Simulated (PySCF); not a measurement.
**[Lu(COT)2]−: forces at shaken geometries**

Aim: move all atoms of relaxed [Lu(COT)2]− at random and read energies and forces. The structure is generated, not taken from experiment.

The runs use PySCF 2.14.0; B3LYP, Lu lcecp-1-SVP with ECP60, C def2-SVP, H def2-SVP; scalar-relativistic core potentials, no spin–orbit coupling.

2 further runs of the same task are left out: 2 for a known fault of the program. Runs told in other sessions of the task aren't counted.

## (1) The system as given

33 atoms, charge -1, spin multiplicity 1.

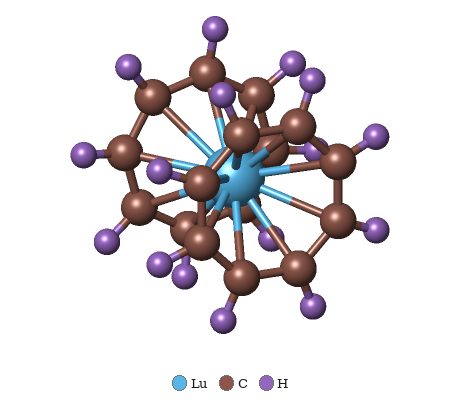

The structure; lutetium blue, carbon brown, hydrogen purple.

Coordinates:

```xyz
33
charge -1, multiplicity 1
Lu    0.00000    0.00000    0.00000
C     1.78737    0.48047    1.91688
C     0.92412    1.60361    1.91688
C    -0.48047    1.78737    1.91688
C    -1.60361    0.92412    1.91688
C    -1.78737   -0.48047    1.91688
C    -0.92412   -1.60361    1.91688
C     0.48047   -1.78737    1.91688
C     1.60361   -0.92412    1.91688
H     2.83956    0.76326    1.81018
H     1.46816    2.54758    1.81018
H    -0.76326    2.83956    1.81018
H    -2.54758    1.46816    1.81018
H    -2.83956   -0.76326    1.81018
H    -1.46816   -2.54758    1.81018
H     0.76326   -2.83956    1.81018
H     2.54758   -1.46816    1.81018
C     1.78737   -0.48047   -1.91688
C     0.92412   -1.60361   -1.91688
C    -0.48047   -1.78737   -1.91688
C    -1.60361   -0.92412   -1.91688
C    -1.78737    0.48047   -1.91688
C    -0.92412    1.60361   -1.91688
C     0.48047    1.78737   -1.91688
C     1.60361    0.92412   -1.91688
H     2.83956   -0.76326   -1.81018
H     1.46816   -2.54758   -1.81018
H    -0.76326   -2.83956   -1.81018
H    -2.54758   -1.46816   -1.81018
H    -2.83956    0.76326   -1.81018
H    -1.46816    2.54758   -1.81018
H     0.76326    2.83956   -1.81018
H     2.54758    1.46816   -1.81018
```

Formal oxidation states: Lu +3. Ligands: COT is cyclooctatetraene. Each metal's 14 4f electrons lie in its core potential, so multiplicities, spins and levels count the valence alone. An earlier session relaxed this geometry at B3LYP, Lu lcecp-1-SVP with ECP60, C def2-SVP, H def2-SVP (singlet, point group D8).

Its energy there is -658.962829 Eh.

## (2) Atoms moved at random, σ = 0.15 Å

Contents of run.py (the lines that set the calculation):

```python
mol = gto.M(atom='''
Lu     0.06898    -0.01493     0.04318
C      1.66980     0.56366     1.80474
C      1.02837     1.55197     1.72421
C     -0.31150     1.49740     1.67858
C     -1.64654     1.13195     2.17468
C     -1.97777    -0.63638     1.87809
C     -1.14062    -1.64755     1.95459
C      0.54780    -1.73552     2.13659
C      1.71756    -0.89896     2.01496
H      2.81347     0.76250     1.61732
H      1.68698     2.60537     1.91625
H     -0.81567     3.02505     1.65124
H     -2.46509     1.55868     1.93093
H     -2.69443    -0.74777     2.03081
H     -1.35230    -2.62610     2.15351
H      0.64058    -2.73044     1.82510
H      2.61965    -1.38790     1.78900
C      1.64861    -0.34436    -2.12119
C      1.17968    -1.46071    -1.93639
C     -0.41847    -1.90081    -1.91095
C     -1.68998    -1.11135    -1.86276
C     -1.78682     0.40520    -2.20107
C     -0.83954     1.35628    -1.84112
C      0.46271     1.74656    -1.90545
C      1.31256     0.90283    -2.01368
H      2.85057    -0.67681    -2.00045
H      1.60690    -2.67359    -1.71688
H     -0.83321    -2.86389    -1.90478
H     -2.44473    -1.57253    -1.79419
H     -2.92192     0.69226    -1.74635
H     -1.68535     2.75914    -1.80228
H      0.89793     2.79938    -1.90782
H      2.27180     1.67136    -1.65842''',
    basis={'Lu': 'lcecp-1-SVP', 'C': 'def2-SVP', 'H': 'def2-SVP'},
    ecp={'Lu': 'lcecp-1-SVP'},
    charge=-1, spin=0)
mf = dft.RKS(mol, xc='B3LYP')
mf.grids.atom_grid = (50, 194)  # f atoms: unpruned, at least (60, 302)
mf = mf.density_fit()  # fitting sets: Lu AutoAux, C def2-universal-JKFIT, H def2-universal-JKFIT
mf.conv_tol = 1e-08; mf.max_cycle = 55
mf.kernel(dm0)  # dm0: the density of the relaxed state
```

The run is started by

```console
$ OMP_NUM_THREADS=8 python run.py
```

The log of the run:

```text
init E= -657.595536862663
  HOMO = -0.34054426036376  LUMO = -0.28221570693732  gap/eV = 1.58720
cycle= 1 E= -657.464383168111  delta_E= 0.131  |g|= 1.33  |ddm|= 4.63
  HOMO = 0.0884045465669863  LUMO = 0.115838444314147  gap/eV = 0.74651
cycle= 2 E= -653.79635259018  delta_E= 3.67  |g|= 3.22  |ddm|= 12.4
  HOMO = 0.0181554124194445  LUMO = 0.0404914448818889  gap/eV = 0.60779
cycle= 3 E= -657.810161485888  delta_E= -4.01  |g|= 0.743  |ddm|= 11.5
  HOMO = -0.0225972356103288  LUMO = 0.0567746816782986  gap/eV = 2.15982
cycle= 4 E= -657.957063791834  delta_E= -0.147  |g|= 0.387  |ddm|= 1.91
  HOMO = -0.00974803550186465  LUMO = 0.060568949939988  gap/eV = 1.91342
cycle= 5 E= -657.995837307362  delta_E= -0.0388  |g|= 0.147  |ddm|= 0.777
  HOMO = -0.0116286037930351  LUMO = 0.0609830912339149  gap/eV = 1.97586
cycle= 6 E= -658.000200129512  delta_E= -0.00436  |g|= 0.0847  |ddm|= 0.33
  HOMO = -0.0116536019340874  LUMO = 0.0608580722190073  gap/eV = 1.97314
cycle= 7 E= -658.002406949662  delta_E= -0.00221  |g|= 0.0179  |ddm|= 0.133
  HOMO = -0.0122637167422486  LUMO = 0.0602266729743128  gap/eV = 1.97256
cycle= 8 E= -658.002481803039  delta_E= -7.49e-05  |g|= 0.0102  |ddm|= 0.0427
  HOMO = -0.0121551466080234  LUMO = 0.0598879460063593  gap/eV = 1.96039
cycle= 9 E= -658.002512877154  delta_E= -3.11e-05  |g|= 0.00301  |ddm|= 0.0218
  HOMO = -0.012183513488214  LUMO = 0.0599938666984112  gap/eV = 1.96405
cycle= 10 E= -658.002515440206  delta_E= -2.56e-06  |g|= 0.0016  |ddm|= 0.00939
  HOMO = -0.0122166658254503  LUMO = 0.0599326498038089  gap/eV = 1.96328
cycle= 11 E= -658.002516267286  delta_E= -8.27e-07  |g|= 0.000633  |ddm|= 0.00451
  HOMO = -0.0122154280324906  LUMO = 0.0599402812878047  gap/eV = 1.96346
cycle= 12 E= -658.002516450977  delta_E= -1.84e-07  |g|= 0.000273  |ddm|= 0.00241
  HOMO = -0.0122129149257244  LUMO = 0.0599295707858225  gap/eV = 1.96310
cycle= 13 E= -658.00251648741  delta_E= -3.64e-08  |g|= 0.000113  |ddm|= 0.00105
  HOMO = -0.0122120459588011  LUMO = 0.0599280273387546  gap/eV = 1.96303
cycle= 14 E= -658.002516496319  delta_E= -8.91e-09  |g|= 5.41e-05  |ddm|= 0.000636
  HOMO = -0.0122136276379585  LUMO = 0.0599254066625239  gap/eV = 1.96300
Extra cycle  E= -658.002516495  delta_E= 1.32e-09  |g|= 0.000108  |ddm|= 0.000384
converged SCF energy = -658.002516495
```

Wall time 49 s (8 threads of Arm Neoverse V1, shared host).

Read off: E = -658.002516 Eh (+26.131 eV from the relaxed state), HOMO -0.33 eV, LUMO 1.63 eV, Mulliken charge on Lu1 +0.36 e, largest force component 36.661 eV/Å. The gap is small, and the closed shell wasn't tested for a lower spin-broken solution.

| atom | Fx | Fy | Fz (eV/Å) |
| --- | --- | --- | --- |
| Lu1 | -1.150 | -1.782 | -1.842 |
| C2 | 16.314 | -16.055 | 0.820 |
| C3 | -6.062 | 15.576 | 1.174 |
| C4 | -7.747 | 8.358 | 2.355 |
| C5 | 7.933 | -9.766 | -0.353 |
| C6 | 34.888 | 11.547 | -5.538 |
| C7 | 7.668 | 1.380 | 0.841 |
| C8 | -3.112 | 1.886 | -1.279 |
| C9 | -5.406 | 1.726 | -0.206 |
| H10 | -1.460 | -0.120 | 0.374 |
| H11 | -2.263 | -2.387 | -1.167 |
| H12 | 1.531 | -3.199 | -0.432 |
| H13 | -5.870 | 3.743 | -2.029 |
| H14 | -36.661 | -5.632 | 6.822 |
| H15 | -1.430 | -2.900 | 0.115 |
| H16 | 0.940 | -2.017 | 0.036 |
| H17 | 1.485 | -0.612 | -0.081 |
| C18 | 10.335 | 1.992 | -0.519 |
| C19 | -10.868 | -17.017 | 1.981 |
| C20 | 0.073 | 4.515 | 0.352 |
| C21 | 15.285 | 9.625 | -3.002 |
| C22 | -3.851 | -4.229 | 3.797 |
| C23 | -5.252 | 6.692 | -0.480 |
| C24 | -9.674 | 10.132 | 0.399 |
| C25 | 15.027 | -0.781 | 0.603 |
| H26 | -2.162 | 1.964 | -0.520 |
| H27 | -0.089 | 4.137 | -0.973 |
| H28 | 0.990 | -2.477 | 0.350 |
| H29 | -11.448 | -6.880 | 0.972 |
| H30 | 2.819 | -0.428 | -1.623 |
| H31 | 2.042 | -3.178 | 0.055 |
| H32 | -2.063 | -0.824 | 0.389 |
| H33 | -0.762 | -2.992 | -1.390 |

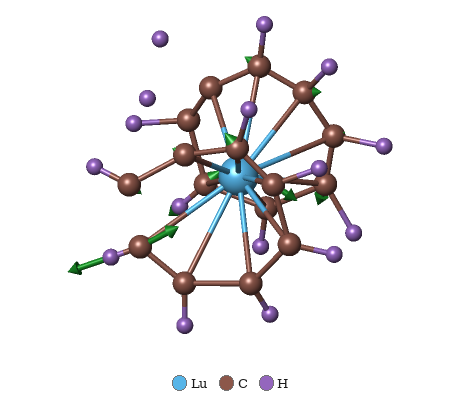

Forces as arrows, the longest for the largest force.

## (3) Atoms moved at random, σ = 0.15 Å

Contents of run.py (the lines that set the calculation):

```python
mol = gto.M(atom='''
Lu    -0.00828     0.10203    -0.19149
C      1.50238     0.25136     2.12184
C      0.93097     1.54788     1.77585
C     -0.25532     2.05891     1.79491
C     -1.59780     0.78828     2.13597
C     -1.99664    -0.59473     1.93115
C     -0.92260    -1.74719     2.08873
C      0.68477    -1.67594     1.89812
C      1.32537    -0.97609     2.13740
H      2.94902     0.78018     1.86783
H      1.60796     2.44760     1.78177
H     -0.77043     2.93194     1.74631
H     -2.53959     1.47532     1.58369
H     -3.01009    -1.03469     1.67966
H     -1.37328    -2.37299     1.78595
H      1.00167    -2.88493     1.94515
H      2.70667    -1.57734     1.88158
C      1.97525    -0.52717    -2.05466
C      0.87705    -1.40888    -1.75889
C     -0.41015    -1.63965    -1.93651
C     -1.58195    -0.95767    -1.79570
C     -1.76020     0.62876    -2.02741
C     -0.75500     1.69056    -1.88741
C      0.48146     1.74886    -1.81532
C      1.33993     0.97971    -1.76327
H      3.07842    -0.79904    -1.72140
H      1.53746    -2.52054    -1.70875
H     -1.05391    -2.70164    -1.94099
H     -2.80243    -1.68860    -1.94270
H     -3.13150     0.80182    -1.99082
H     -1.30750     2.60623    -1.47213
H      0.71513     2.89634    -1.96854
H      2.56318     1.37131    -2.17989''',
    basis={'Lu': 'lcecp-1-SVP', 'C': 'def2-SVP', 'H': 'def2-SVP'},
    ecp={'Lu': 'lcecp-1-SVP'},
    charge=-1, spin=0)
mf = dft.RKS(mol, xc='B3LYP')
mf.grids.atom_grid = (50, 194)  # f atoms: unpruned, at least (60, 302)
mf = mf.density_fit()  # fitting sets: Lu AutoAux, C def2-universal-JKFIT, H def2-universal-JKFIT
mf.conv_tol = 1e-08; mf.max_cycle = 55
mf.kernel(dm0)  # dm0: the density of the relaxed state
```

The run is started by

```console
$ OMP_NUM_THREADS=8 python run.py
```

The log of the run:

```text
init E= -657.095913990105
  HOMO = -0.465016128795695  LUMO = -0.369091100961182  gap/eV = 2.61025
cycle= 1 E= -657.148950616084  delta_E= -0.053  |g|= 1.37  |ddm|= 6.15
  HOMO = 0.133171771884015  LUMO = 0.152304014299956  gap/eV = 0.52061
cycle= 2 E= -654.261002783333  delta_E= 2.89  |g|= 3.07  |ddm|= 13.5
  HOMO = -0.0116493325491618  LUMO = 0.0461867868559942  gap/eV = 1.57380
cycle= 3 E= -657.490788642752  delta_E= -3.23  |g|= 0.81  |ddm|= 12.4
  HOMO = -0.0224090570376596  LUMO = 0.0522990303278164  gap/eV = 2.03291
cycle= 4 E= -657.69665937194  delta_E= -0.206  |g|= 0.249  |ddm|= 1.86
  HOMO = -0.0111477315703592  LUMO = 0.056940135107995  gap/eV = 1.85277
cycle= 5 E= -657.705385581915  delta_E= -0.00873  |g|= 0.191  |ddm|= 0.762
  HOMO = -0.0143285376440634  LUMO = 0.061358889645156  gap/eV = 2.05956
cycle= 6 E= -657.715113486429  delta_E= -0.00973  |g|= 0.0693  |ddm|=  0.4
  HOMO = -0.0138735934963936  LUMO = 0.0609679779555456  gap/eV = 2.03654
cycle= 7 E= -657.716381556858  delta_E= -0.00127  |g|= 0.0256  |ddm|= 0.146
  HOMO = -0.0142924502297017  LUMO = 0.0613156945549953  gap/eV = 2.05740
cycle= 8 E= -657.716551244664  delta_E= -0.00017  |g|= 0.0091  |ddm|= 0.0512
  HOMO = -0.0146594525454784  LUMO = 0.061173058603833  gap/eV = 2.06351
cycle= 9 E= -657.716572683133  delta_E= -2.14e-05  |g|= 0.00327  |ddm|= 0.0215
  HOMO = -0.0148194477775601  LUMO = 0.0611896824227003  gap/eV = 2.06831
cycle= 10 E= -657.716575504432  delta_E= -2.82e-06  |g|= 0.00125  |ddm|= 0.00682
  HOMO = -0.0147899713071382  LUMO = 0.0611961994841881  gap/eV = 2.06769
cycle= 11 E= -657.716575898367  delta_E= -3.94e-07  |g|= 0.000507  |ddm|= 0.00257
  HOMO = -0.0148054604683256  LUMO = 0.0611853263754387  gap/eV = 2.06781
cycle= 12 E= -657.716575963045  delta_E= -6.47e-08  |g|= 0.000206  |ddm|= 0.00104
  HOMO = -0.0148115355668459  LUMO = 0.0611865127143325  gap/eV = 2.06801
cycle= 13 E= -657.716575975763  delta_E= -1.27e-08  |g|= 7.8e-05  |ddm|= 0.000502
  HOMO = -0.0148106102739742  LUMO = 0.0611866937943102  gap/eV = 2.06799
cycle= 14 E= -657.716575977512  delta_E= -1.75e-09  |g|= 3.11e-05  |ddm|= 0.000201
  HOMO = -0.0148104981598483  LUMO = 0.0611875813178973  gap/eV = 2.06801
Extra cycle  E= -657.716575976653  delta_E= 8.6e-10  |g|= 6.45e-05  |ddm|= 0.00017
converged SCF energy = -657.716575976653
```

Run time: 50 s. Hardware: 8 threads of Arm Neoverse V1, shared host.

Read off: E = -657.716576 Eh (+33.912 eV from the relaxed state), HOMO -0.40 eV, LUMO 1.66 eV, Mulliken charge on Lu1 +0.23 e, largest force component 50.670 eV/Å. 

| atom | Fx | Fy | Fz (eV/Å) |
| --- | --- | --- | --- |
| Lu1 | -1.246 | -0.564 | 4.565 |
| C2 | 6.875 | 15.955 | -1.480 |
| C3 | 5.020 | -0.058 | 1.868 |
| C4 | -7.107 | -6.868 | 0.621 |
| C5 | -3.266 | 3.724 | -4.118 |
| C6 | 6.049 | -1.052 | 1.194 |
| C7 | 9.164 | 18.991 | 5.179 |
| C8 | -45.187 | -50.670 | -12.092 |
| C9 | 43.664 | 33.341 | 11.753 |
| H10 | -3.467 | -1.902 | 0.925 |
| H11 | 0.526 | -1.085 | -0.366 |
| H12 | -0.957 | 2.944 | -0.207 |
| H13 | 2.038 | -1.479 | 1.940 |
| H14 | 0.821 | 1.093 | 0.444 |
| H15 | -9.972 | -17.175 | -7.410 |
| H16 | -1.357 | 2.729 | -0.515 |
| H17 | -2.377 | 1.497 | 1.024 |
| C18 | -4.108 | 2.790 | 2.557 |
| C19 | 8.573 | -6.401 | -1.523 |
| C20 | -5.517 | -4.870 | -0.227 |
| C21 | -5.626 | 5.017 | -2.451 |
| C22 | -2.907 | -3.340 | 1.182 |
| C23 | -16.130 | -0.395 | 0.683 |
| C24 | -3.734 | 16.367 | -2.575 |
| C25 | 25.194 | -13.835 | -3.127 |
| H26 | -2.461 | 0.951 | -0.535 |
| H27 | -2.187 | 2.336 | 0.276 |
| H28 | 3.433 | 1.341 | 0.172 |
| H29 | 3.950 | 2.655 | 0.607 |
| H30 | 4.665 | 0.216 | 0.128 |
| H31 | 0.486 | -0.827 | -1.177 |
| H32 | 0.447 | -1.561 | 0.776 |
| H33 | -3.301 | 0.137 | 1.910 |

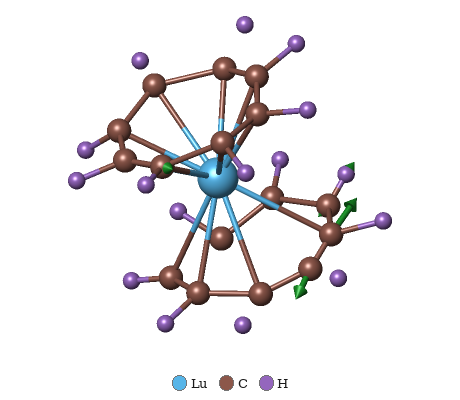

Forces as arrows, the longest for the largest force.

## (4) Atoms moved at random, σ = 0.15 Å

Contents of run.py (the lines that set the calculation):

```python
mol = gto.M(atom='''
Lu     0.10221    -0.13650    -0.15669
C      1.85700     0.50622     1.93961
C      1.06096     1.45277     1.80236
C     -0.67323     1.47462     1.85524
C     -1.43838     0.71804     2.03921
C     -2.00927    -0.43536     2.08822
C     -1.07234    -1.36309     1.65461
C      0.55172    -2.03447     1.79296
C      1.96994    -0.88630     2.05345
H      2.83099     0.98169     1.59876
H      1.35288     2.28715     1.97429
H     -0.88986     3.07948     1.65114
H     -2.57016     1.83855     2.06197
H     -2.91239    -1.03450     1.67774
H     -1.44773    -2.71151     1.94673
H      0.78108    -2.77380     1.91694
H      2.45034    -1.22866     1.98353
C      1.93092    -0.28719    -1.89742
C      0.94819    -1.84873    -1.98717
C     -0.57469    -1.71848    -1.93576
C     -1.71940    -0.90891    -1.85478
C     -1.68452     0.33502    -2.02972
C     -0.77215     1.58739    -1.78950
C      0.26721     1.74222    -1.71231
C      1.50983     1.04865    -1.96662
H      3.07328    -0.69886    -1.71017
H      1.33006    -2.59649    -1.74775
H     -0.63591    -2.81119    -1.91120
H     -2.65108    -1.56917    -1.77718
H     -2.81531     0.63908    -1.85636
H     -1.50990     2.84413    -2.00471
H      0.82238     2.89513    -1.96239
H      2.53734     1.61307    -1.73703''',
    basis={'Lu': 'lcecp-1-SVP', 'C': 'def2-SVP', 'H': 'def2-SVP'},
    ecp={'Lu': 'lcecp-1-SVP'},
    charge=-1, spin=0)
mf = dft.RKS(mol, xc='B3LYP')
mf.grids.atom_grid = (50, 194)  # f atoms: unpruned, at least (60, 302)
mf = mf.density_fit()  # fitting sets: Lu AutoAux, C def2-universal-JKFIT, H def2-universal-JKFIT
mf.conv_tol = 1e-08; mf.max_cycle = 55
mf.kernel(dm0)  # dm0: the density of the relaxed state
```

The run is started by

```console
$ OMP_NUM_THREADS=8 python run.py
```

The log of the run:

```text
init E= -656.882544997231
  HOMO = -0.385929174776977  LUMO = -0.378907336312727  gap/eV = 0.19107
cycle= 1 E= -656.098429902963  delta_E= 0.784  |g|= 1.75  |ddm|= 6.51
cycle= 2 E= -635.528008700092  delta_E= 20.6  |g|= 6.11  |ddm|= 28.2
  HOMO = 0.0399855572607599  LUMO = 0.056863777521091  gap/eV = 0.45928
cycle= 3 E= -656.377090841857  delta_E= -20.8  |g|= 1.42  |ddm|= 27.8
  HOMO = 0.00242336604500818  LUMO = 0.0115325686671292  gap/eV = 0.24787
cycle= 4 E= -656.809947700558  delta_E= -0.433  |g|= 0.997  |ddm|= 4.74
  HOMO = 0.00861589205943503  LUMO = 0.0417066222048508  gap/eV = 0.90044
cycle= 5 E= -657.134256428616  delta_E= -0.324  |g|= 0.292  |ddm|= 2.21
  HOMO = -0.0111459008526822  LUMO = 0.0527752234603636  gap/eV = 1.73938
cycle= 6 E= -657.137142380996  delta_E= -0.00289  |g|= 0.278  |ddm|= 0.83
  HOMO = -0.0125171393934309  LUMO = 0.0455124254257679  gap/eV = 1.57906
cycle= 7 E= -657.159782073464  delta_E= -0.0226  |g|= 0.111  |ddm|= 0.514
  HOMO = -0.01295760766053  LUMO = 0.043817876612831  gap/eV = 1.54494
cycle= 8 E= -657.162969996777  delta_E= -0.00319  |g|= 0.0495  |ddm|= 0.232
  HOMO = -0.0137281091734796  LUMO = 0.0435189835647432  gap/eV = 1.55777
cycle= 9 E= -657.163688551368  delta_E= -0.000719  |g|= 0.0133  |ddm|= 0.0968
  HOMO = -0.0141973059320062  LUMO = 0.0439260792861997  gap/eV = 1.58162
cycle= 10 E= -657.16373443059  delta_E= -4.59e-05  |g|= 0.00785  |ddm|= 0.04
  HOMO = -0.0141307923331961  LUMO = 0.043790412397227  gap/eV = 1.57612
cycle= 11 E= -657.163753627301  delta_E= -1.92e-05  |g|= 0.00347  |ddm|= 0.0192
  HOMO = -0.0141128180145085  LUMO = 0.0438560330748263  gap/eV = 1.57741
cycle= 12 E= -657.163758378526  delta_E= -4.75e-06  |g|= 0.00104  |ddm|= 0.00977
  HOMO = -0.0141485359516178  LUMO = 0.0438330188410205  gap/eV = 1.57776
cycle= 13 E= -657.163759404482  delta_E= -1.03e-06  |g|= 0.000713  |ddm|= 0.00647
  HOMO = -0.0141464671363316  LUMO = 0.0438368780089444  gap/eV = 1.57781
cycle= 14 E= -657.16375991446  delta_E= -5.1e-07  |g|= 0.000287  |ddm|= 0.00464
  HOMO = -0.0141477703454989  LUMO = 0.0438460482447329  gap/eV = 1.57809
cycle= 15 E= -657.163760074519  delta_E= -1.6e-07  |g|= 0.000102  |ddm|= 0.00354
  HOMO = -0.0141516896762948  LUMO = 0.043848440589846  gap/eV = 1.57826
cycle= 16 E= -657.163760090038  delta_E= -1.55e-08  |g|= 6.61e-05  |ddm|= 0.000985
  HOMO = -0.0141510864345005  LUMO = 0.0438459695981503  gap/eV = 1.57818
cycle= 17 E= -657.163760093975  delta_E= -3.94e-09  |g|= 2.7e-05  |ddm|= 0.000529
  HOMO = -0.0141519471256615  LUMO = 0.0438458144037206  gap/eV = 1.57820
Extra cycle  E= -657.163760093511  delta_E= 4.64e-10  |g|= 5.8e-05  |ddm|= 0.000177
converged SCF energy = -657.163760093511
```

Run time: 53 s. Hardware: 8 threads of Arm Neoverse V1, shared host.

Result: E = -657.163760 Eh (+48.955 eV from the relaxed state), HOMO -0.39 eV, LUMO 1.19 eV, Mulliken charge on Lu1 +0.45 e, largest force component 81.091 eV/Å. The gap is small, and the closed shell wasn't tested for a lower spin-broken solution.

| atom | Fx | Fy | Fz (eV/Å) |
| --- | --- | --- | --- |
| Lu1 | 0.915 | -1.145 | 1.539 |
| C2 | 8.043 | -7.997 | -0.265 |
| C3 | -14.238 | -3.611 | -2.201 |
| C4 | 25.106 | 23.874 | -4.591 |
| C5 | -23.514 | -8.728 | 4.429 |
| C6 | -1.933 | -7.568 | -1.472 |
| C7 | 5.276 | -11.632 | 2.596 |
| C8 | -8.181 | 35.346 | -3.737 |
| C9 | -81.091 | 50.964 | 9.517 |
| H10 | 0.220 | -0.744 | 1.032 |
| H11 | 3.317 | 11.364 | 1.261 |
| H12 | 1.118 | -3.551 | 0.471 |
| H13 | 1.088 | -2.917 | 0.116 |
| H14 | 0.037 | 2.651 | 1.226 |
| H15 | 0.271 | 3.733 | -1.379 |
| H16 | 7.102 | -27.504 | 4.000 |
| H17 | 76.576 | -53.250 | -11.048 |
| C18 | -0.448 | -6.989 | 0.091 |
| C19 | -7.643 | 20.816 | -3.940 |
| C20 | 4.348 | -4.275 | -0.124 |
| C21 | 2.047 | -10.516 | -0.397 |
| C22 | -3.980 | 12.992 | 1.172 |
| C23 | -43.398 | -4.749 | -4.660 |
| C24 | 42.864 | 10.102 | -0.504 |
| C25 | 4.086 | -0.542 | 1.773 |
| H26 | -2.800 | 1.746 | -0.620 |
| H27 | 6.751 | -12.787 | 4.016 |
| H28 | -1.739 | -0.241 | 0.478 |
| H29 | 0.936 | 1.371 | -0.022 |
| H30 | 2.051 | 0.595 | -0.544 |
| H31 | 1.342 | -4.020 | 0.958 |
| H32 | -2.039 | -2.472 | 1.415 |
| H33 | -2.490 | -0.315 | -0.587 |

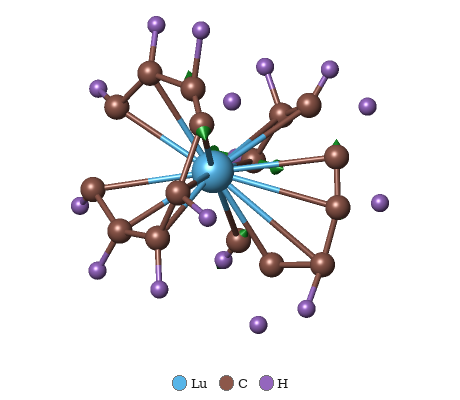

Forces as arrows, the longest for the largest force.

## (5) Results

| σ (Å) | energy rise (eV) | harmonic estimate −½ F·u (eV) | largest force component (eV/Å) |
| --- | --- | --- | --- |
| 0.15 | 26.131 | 24.742 | 36.66 |
| 0.15 | 33.912 | 34.767 | 50.67 |
| 0.15 | 48.955 | 57.651 | 81.09 |

Every displacement raises the energy. For a harmonic well the rise equals −½ F·u; the two differ by at most 18 % here (a move with σ = 0.15 Å), from anharmonicity, the grid and the small forces left at the relaxed point. The largest moves cost over 1 eV, far outside the harmonic range, so agreement there can come from errors that cancel between squeezed and stretched bonds. The bases are small and lack diffuse functions. Spin–orbit coupling is left out. The core potential fixes the 4f count, so no charge can pass from the ligands into that shell.
